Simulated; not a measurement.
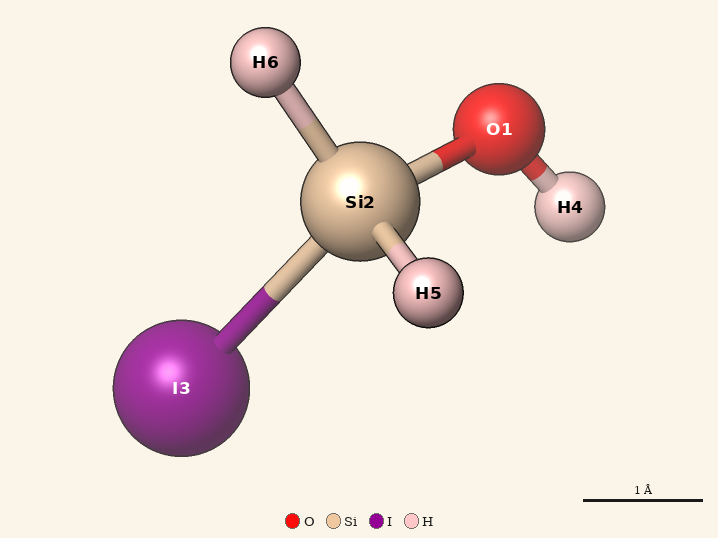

Orthographic view. Depth is shown by fading: the farther an atom, the more it takes the colour of the background. The geometry was computed by an optimisation with PBE-D4/def2-SVP. No frequency run is at hand to confirm it as a minimum.

Write a Z-matrix (Å, degrees) in the order of the atom numbers, with these reference atoms: 2 to 1; 3 to 2, 1; 4 to 1, 2, 3; 5 to 2, 1, 4; 6 to 2, 5, 1.

```
O  
Si   1   1.671
I    2   2.477   1   112.0
H    1   0.974   2   115.8   3   -60.5
H    2   1.503   1   112.8   4    58.5
H    2   1.493   5   112.2   1  -119.5
```

Time and hardware: the calculation behind this (6 atoms in its input) took 22 s of wall time on 2 threads of AMD EPYC. The host was shared with other jobs. The program was a development build.
